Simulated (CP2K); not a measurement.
# C2H9NSi2 (SMILES C=C([SiH3])[SiH2]N): GFN0-xTB

Aim: the energy difference between two shapes of C2H9NSi2 at GFN0-xTB, from 2 runs. 

The results are computed with CP2K 2026.2.

4 further runs of the same task are left out: 4 set aside as unsound or not needed.

## 1. Starting point

C2H9NSi2: 14 atoms, total charge 0, spin state singlet. As SMILES, `C=C([SiH3])[SiH2]N`. The shape comes from a force field and isn't a relaxed structure. This is one conformer, not always the lowest.

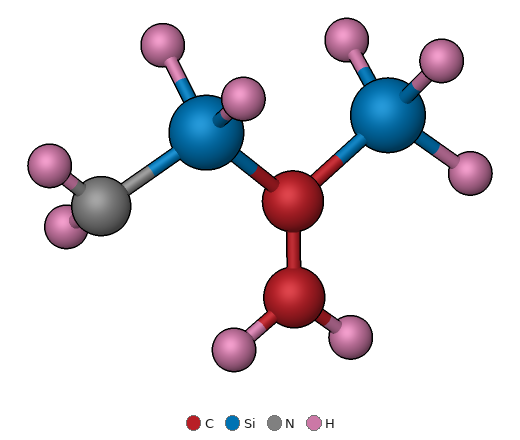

The structure, seen from a chosen angle (carbon red, silicon blue, nitrogen grey, hydrogen pink).

## 2. Energy and gradient at GFN0-xTB

gas.inp

```
&GLOBAL
  PROJECT gas
  RUN_TYPE ENERGY_FORCE
  PRINT_LEVEL MEDIUM
&END GLOBAL
&FORCE_EVAL
  METHOD QS
  &DFT
    CHARGE 0
    MULTIPLICITY 1
    &QS
      METHOD XTB
      EPS_DEFAULT 1.0E-10
      &XTB
        GFN_TYPE 0
        CHECK_ATOMIC_CHARGES F
      &END XTB
    &END QS
    # no periodic images
    &POISSON
      PERIODIC NONE
      POISSON_SOLVER ANALYTIC
    &END POISSON
    # self-consistent field
    &SCF
      SCF_GUESS ATOMIC
      EPS_SCF 1.0E-06
      MAX_SCF 150
      ADDED_MOS 4
      &DIAGONALIZATION
        ALGORITHM STANDARD
      &END DIAGONALIZATION
      &MIXING
        METHOD DIRECT_P_MIXING
        ALPHA 0.4
      &END MIXING
    &END SCF
    # extra output
    &PRINT
      &MOMENTS
        PERIODIC F
        REFERENCE COM
        MAX_MOMENT 1
      &END MOMENTS
      &MO ON
        ENERGIES T
        OCCUPATION_NUMBERS T
        NDIGITS 6
        &EACH
          QS_SCF 0
        &END EACH
        ADD_LAST NUMERIC
      &END MO
      &HIRSHFELD OFF
      &END HIRSHFELD
    &END PRINT
  &END DFT
  # atoms, cell and kinds
  &SUBSYS
    # box in angstrom
    &CELL
      ABC [angstrom] 15.8 16.5 17.3
      PERIODIC NONE
    &END CELL
    &COORD
      C      8.026100     9.588850     8.330250
      C      8.067200     8.384250     8.813750
      Si     8.582900     7.985350    10.523450
      Si     7.784700     6.840450     7.906350
      N      6.936300     7.196350     6.428550
      H      7.668500     9.837450     7.290250
      H      8.243000    10.516250     8.915150
      H      9.031700     9.249650    11.240150
      H      9.795500     7.095550    10.561550
      H      7.511900     7.339750    11.311050
      H      8.924100     6.077250     7.593750
      H      6.772600     5.983750     8.657350
      H      6.004500     7.691650     6.639350
      H      6.668300     6.349650     5.988950
    &END COORD
  &END SUBSYS
  # extra output
  &PRINT
    &FORCES ON
    &END FORCES
  &END PRINT
&END FORCE_EVAL
```

On the command line:

```console
$ OMP_NUM_THREADS=1 cp2k.psmp -i gas.inp -o gas.out
```

Standard output:

```text
CP2K| version string:                                       CP2K version 2026.2
[...]
 GLOBAL| Method name                                                        CP2K
[...]
 GLOBAL| Run type                                                   ENERGY_FORCE
[...]
                             - Atoms:                                         14
[...]
                             - Spherical basis functions:                     48
[...]
 Number of electrons:                                                         30
[...]
 TB_DIPOLE| Moment [Debye]         -0.07246781      -0.05307639       0.00420342
 TB_DIPOLE| Derivative [a.u.]       0.00000000       0.00000000       0.00000000
[...]
 ENERGY| Total FORCE_EVAL ( QS ) energy [hartree]            -15.781674212337697
 FORCES| Atomic forces [hartree/bohr]
 FORCES|   Atom     x               y               z               |f|
 FORCES|      1 -1.11348199E-02  5.23881673E-02 -2.45065216E-02   5.88988445E-02
 FORCES|      2  6.43723793E-03 -1.65811103E-02  1.31436375E-02   2.21162035E-02
 FORCES|      3  1.57959842E-02  2.16106286E-03  2.56650201E-02   3.02138472E-02
 FORCES|      4 -2.95541712E-02 -2.13847406E-02  3.64646690E-03   3.66613269E-02
 FORCES|      5 -2.71160251E-02  3.33952576E-02  1.22897744E-02   4.47388042E-02
 FORCES|      6  8.36441246E-03 -6.07113867E-03  1.59473481E-02   1.90036847E-02
 FORCES|      7 -1.43681859E-03 -1.35987211E-02 -5.66397046E-03   1.48010210E-02
 FORCES|      8 -6.20787573E-03 -1.13341774E-02 -6.79930304E-03   1.46024594E-02
 FORCES|      9 -1.00499828E-02  5.14436264E-03 -2.17223330E-03   1.14971831E-02
 FORCES|     10  4.53091435E-03  3.34555627E-03 -4.47298061E-03   7.19232140E-03
 FORCES|     11  9.58383421E-03 -4.27762346E-03 -2.82249523E-03   1.08680458E-02
 FORCES|     12  1.36362974E-02  8.86882029E-03 -4.84787577E-03   1.69736997E-02
 FORCES|     13  3.06760634E-02 -1.21730787E-02 -5.98939580E-03   3.35421760E-02
[...]
```

Wall time 1.1 s (1 thread of Intel Xeon Platinum 8375C at 2.90GHz (Ice Lake), shared host); peak memory 0.19 GiB.

## 3. The distorted shape at the same level

molecule.inp

```
&GLOBAL
   PROJECT_NAME molecule
   RUN_TYPE ENERGY_FORCE
   PRINT_LEVEL MEDIUM
&END GLOBAL

&FORCE_EVAL
   METHOD QUICKSTEP
   &DFT
      CHARGE 0
      MULTIPLICITY 1
      &QS
         METHOD XTB
         EPS_DEFAULT 1.0E-10
         &XTB
            GFN_TYPE 0
            CHECK_ATOMIC_CHARGES F
         &END XTB
      &END QS
      &POISSON
         PERIODIC NONE
         POISSON_SOLVER ANALYTIC
      &END POISSON
      &SCF
         SCF_GUESS ATOMIC
         EPS_SCF 1.0E-06
         MAX_SCF 150
         ADDED_MOS 4
         &DIAGONALIZATION
            ALGORITHM STANDARD
         &END DIAGONALIZATION
         &MIXING
            METHOD DIRECT_P_MIXING
            ALPHA 0.4
         &END MIXING
      &END SCF
      &PRINT
         &MOMENTS
            PERIODIC F
            REFERENCE COM
            MAX_MOMENT 1
         &END MOMENTS
         &MO ON
            ENERGIES T
            OCCUPATION_NUMBERS T
            NDIGITS 6
            &EACH
               QS_SCF 0
            &END EACH
            ADD_LAST NUMERIC
         &END MO
         &HIRSHFELD OFF
         &END HIRSHFELD
      &END PRINT
   &END DFT
   &SUBSYS
      &CELL
         ABC [angstrom] 15.7 16.5 17.3
         PERIODIC NONE
      &END CELL
      &COORD
         C      8.002226     9.645780     8.315206
         C      8.047998     8.466554     8.801705
         Si     8.603124     7.948675    10.531244
         Si     7.806894     6.945063     7.812563
         N      6.921562     7.266176     6.403666
         H      7.605668     9.788110     7.217013
         H      8.270822    10.481981     8.859441
         H      9.017546     9.284629    11.139473
         H      9.723844     7.083652    10.539554
         H      7.462614     7.409996    11.311876
         H      8.944444     6.096514     7.531919
         H      6.714300     6.018019     8.612427
         H      5.976156     7.749503     6.543927
         H      6.653718     6.285590     5.988124
      &END COORD
   &END SUBSYS
   &PRINT
      &FORCES ON
      &END FORCES
   &END PRINT
&END FORCE_EVAL
```

On the command line:

```console
$ OMP_NUM_THREADS=1 cp2k.psmp molecule.inp > molecule.out
```

Standard output:

```text
CP2K| version string:                                       CP2K version 2026.2
[...]
 GLOBAL| Method name                                                        CP2K
[...]
 GLOBAL| Run type                                                   ENERGY_FORCE
[...]
                             - Atoms:                                         14
[...]
                             - Spherical basis functions:                     48
[...]
 Number of electrons:                                                         30
[...]
 TB_DIPOLE| Moment [Debye]          0.83250645       0.00626066      -0.09145978
 TB_DIPOLE| Derivative [a.u.]       0.00000000       0.00000000       0.00000000
[...]
 ENERGY| Total FORCE_EVAL ( QS ) energy [hartree]            -15.763495938134483
 FORCES| Atomic forces [hartree/bohr]
 FORCES|   Atom     x               y               z               |f|
 FORCES|      1 -2.63563527E-02  2.52291672E-02 -7.43240404E-02   8.27963236E-02
 FORCES|      2  1.14123552E-02 -6.48067410E-02  3.19806946E-02   7.31636546E-02
 FORCES|      3 -1.15216166E-02  2.66458065E-02  6.57981875E-03   2.97664353E-02
 FORCES|      4 -2.14908725E-02 -3.50105510E-02  2.55210642E-02   4.83623924E-02
 FORCES|      5 -4.67638655E-02 -2.21625461E-02 -3.12360210E-02   6.04460634E-02
 FORCES|      6  1.54808154E-02  3.56872710E-03  3.38688380E-02   3.74097534E-02
 FORCES|      7  7.06974272E-03  3.89949039E-02  1.62917392E-02   4.28486238E-02
 FORCES|      8 -3.72205752E-03 -1.33166231E-02 -2.38564599E-03   1.40313032E-02
 FORCES|      9  8.05117042E-03 -8.40535549E-03 -1.11722452E-03   1.16927130E-02
 FORCES|     10  6.94488306E-03  2.47694466E-03 -5.10096022E-03   8.96584914E-03
 FORCES|     11 -2.75517538E-03  5.50278639E-03  2.35999853E-04   6.15851811E-03
 FORCES|     12  2.27069101E-02  1.52749679E-02 -9.81338375E-03   2.90728552E-02
 FORCES|     13  2.99563210E-02 -1.23874972E-02 -2.88200114E-03   3.25443879E-02
[...]
```

It took 1 s on 1 thread of Intel Xeon Platinum 8375C at 2.90GHz (Ice Lake), shared host; peak memory 0.19 GiB.

## 4. Outcome

At GFN0-xTB:

```
                                                  quantity          value
                                 first shape: total energy   -15.78167 Eh
    first shape: dipole moment (from atomic charges alone)         0.09 D
                                  first shape: HOMO energy      -11.34 eV
                                  first shape: LUMO energy       -7.83 eV
                                first shape: HOMO–LUMO gap        3.51 eV
                            first shape: dispersion energy  -13.78 kJ/mol
                     first shape: largest force on an atom     3.029 eV/Å
                             distorted shape: total energy   -15.76350 Eh
distorted shape: dipole moment (from atomic charges alone)         0.84 D
                              distorted shape: HOMO energy      -11.20 eV
                              distorted shape: LUMO energy       -7.71 eV
                            distorted shape: HOMO–LUMO gap        3.49 eV
                        distorted shape: dispersion energy  -13.69 kJ/mol
                 distorted shape: largest force on an atom     4.258 eV/Å
                    energy change with the atoms displaced       0.495 eV
```

**Reading.** With the atoms displaced the energy rises by 0.49 eV (47.7 kJ/mol). The first shape isn't relaxed at this level, so the change isn't measured from a minimum. The largest force (first shape) is 3.03 eV/Å: the shape isn't a stationary point for this species at this level. The dipole (first shape) comes from point charges on the atoms alone, without atomic dipoles, so it is partial. The dipole (distorted shape) comes from point charges on the atoms alone, without atomic dipoles, so it is partial.
